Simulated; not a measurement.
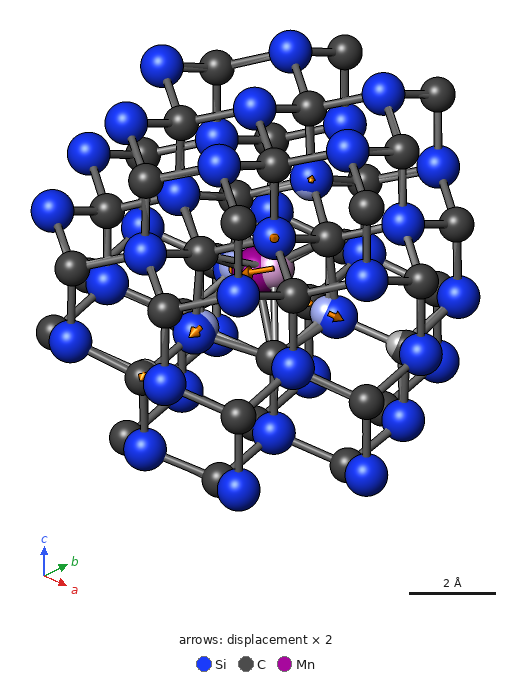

A relaxation of a defect cell of composition Si48C48Mn (cell charge +3). The starting structure is drawn faded, the final one solid; orange arrows show the displacements, magnified 2 times.

A ball-and-stick model of the atoms within 5.8 Å of the atom that moves most (axes of the cell of the calculation (origin shifted)), seen from a free direction.

Theory: DFT, PBEsol, PAW, plane waves. Set-up: plane-wave cutoff 420 eV; k-point mesh 1 × 1 × 1; mesh shifted by (0.25, 0.25, 0.25); collinear spin; atoms relaxed in a fixed cell; force threshold 0.03 eV/Å; at most 80 steps.

### What did the optimiser do to the structure, and how much energy did it gain?

The Mn atom moves most: 0.44 Å roughly along [−2 −1 −1]. Largest moves by element: Mn 0.44 Å, Si 0.22 Å, C 0.14 Å. The lattice vectors keep their values. Some distances before and after: C–Mn 2.766 → 2.259 Å, Mn–Si 1.645 → 2.144 Å, C–Mn 1.636 → 2.021 Å, Si–Si 3.063 → 3.415 Å. Bond angles that change, for instance: C–Mn–C 150.8° → 171.6°, C–Mn–C 151.9° → 171.5°, Si–C–Si 107.8° → 124.3°. Over 10 geometry steps the energy falls by 8.354 eV per cell of the calculation. Largest force component: 19 eV/Å at the start, 0.023 eV/Å at the end. Cost: 13 s on 1 × NVIDIA GB200 with 8 threads of Arm Neoverse-V2, peak memory 2 GiB.

Limits of the set-up: the cell is charged, on a uniform background, and energies carry no finite-size correction.
